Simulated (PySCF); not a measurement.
**Single-point calculation, with input and output: C6H9FO**

- system: C6H9FO
- method: BHandHLYP/def2-TZVP single-point energy, gas phase (PySCF 2.14.0)

The geometry comes from this level: PBE0-D3(BJ)/def2-SVP.

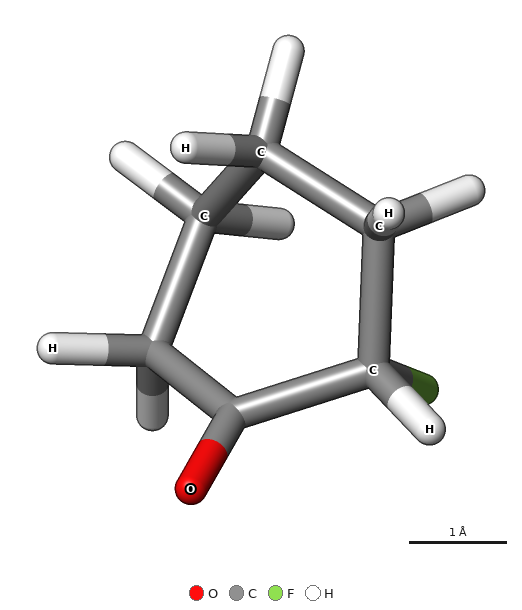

Figure 1. The structure (stick view, seen at a tilt). Bond lengths as drawn: C–C 1.51 to 1.54 Å, C–F 1.39 Å, C–H 1.10 Å and C–O 1.21 Å.

### Key numbers

- outcome: converged
- total energy: −409.055028 hartree
- HOMO: −8.78 eV
- LUMO: 0.41 eV
- dipole moment: 2.84 D
- hardware: 1 CPU thread, shared host
- wall time: 29 s
- peak memory: 1.1 GiB

### Input
```
{"job": {"xc": "BHandHLYP", "basis": "def2-TZVP", "kind": "sp"}, "charge": 0, "multiplicity": 1}
O      1.942536    -0.834028     1.537663
C      1.189267    -0.664932     0.612234
C     -0.037436    -1.510443     0.350011
C     -1.160370    -0.698465    -0.309849
C     -1.130454     0.742949     0.194544
C      0.171826     1.457714    -0.199503
C      1.345113     0.495092    -0.360671
F      1.321284    -0.032311    -1.643018
H     -0.340107    -1.932917     1.320261
H      0.265683    -2.360361    -0.284626
H     -2.133284    -1.165347    -0.095854
H     -1.035840    -0.704990    -1.402716
H     -1.224661     0.730783     1.294340
H     -1.996828     1.308061    -0.180232
H      0.066765     1.964772    -1.171960
H      0.430922     2.232424     0.537443
H      2.318588     0.984027    -0.207977
```

The first line tells a small driver script what to run in PySCF; the rest is the geometry in Å.

Launched with:
```bash
OMP_NUM_THREADS=1 python <driver script> task.json out
```

### Log
```
coarse grid: 14272 points
cycle   1  E = -408.8937938016  dE =  1.331e+00  |g| = 9.094e-01  |ddm| = 3.315e+00
cycle   2  E = -408.7254735149  dE =  1.683e-01  |g| = 1.378e+00  |ddm| = 2.741e+00
cycle   3  E = -409.0538306071  dE = -3.284e-01  |g| = 1.166e-01  |ddm| = 2.019e+00
cycle   4  E = -409.0557952410  dE = -1.965e-03  |g| = 7.659e-02  |ddm| = 1.722e-01
cycle   5  E = -409.0568340769  dE = -1.039e-03  |g| = 9.910e-03  |ddm| = 8.774e-02
cycle   6  E = -409.0568540480  dE = -1.997e-05  |g| = 4.766e-03  |ddm| = 1.236e-02
cycle   7  E = -409.0568590772  dE = -5.029e-06  |g| = 1.212e-03  |ddm| = 1.091e-02
final grid: 138408 points
cycle   8  E = -409.0550232734  dE = -3.908e-05  |g| = 4.593e-03  |ddm| = 5.405e-02
cycle   9  E = -409.0550217281  dE =  1.545e-06  |g| = 5.637e-03  |ddm| = 8.872e-03
cycle  10  E = -409.0550278596  dE = -6.131e-06  |g| = 7.471e-04  |ddm| = 4.387e-03
cycle  11  E = -409.0550279457  dE = -8.609e-08  |g| = 3.431e-04  |ddm| = 8.325e-04
cycle  12  E = -409.0550279669  dE = -2.120e-08  |g| = 6.515e-05  |ddm| = 6.654e-04
cycle  13  E = -409.0550279677  dE = -8.275e-10  |g| = 2.706e-05  |ddm| = 1.134e-04
```

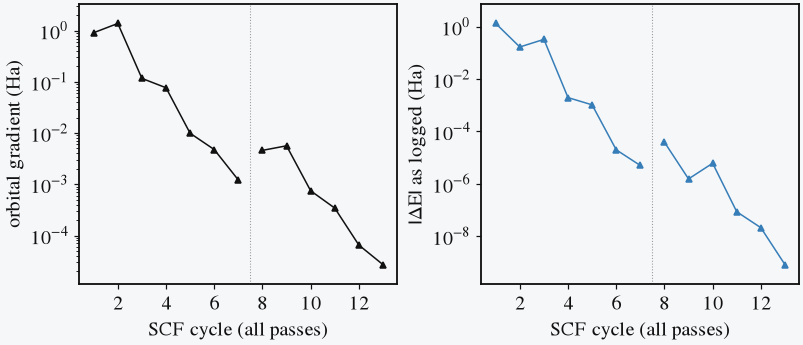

Figure 2. Convergence of the self-consistent field: orbital gradient and size of the energy change against the SCF cycle. The dotted line marks the change from a coarse to the final integration grid. The first 7 cycles use a coarse grid, the final grid takes over at cycle 8, and the field converges after 13 cycles in all.

```
converged SCF energy = -409.0550279677
```

Hardware used: one thread of Arm Neoverse V2. The machine was shared with other jobs.
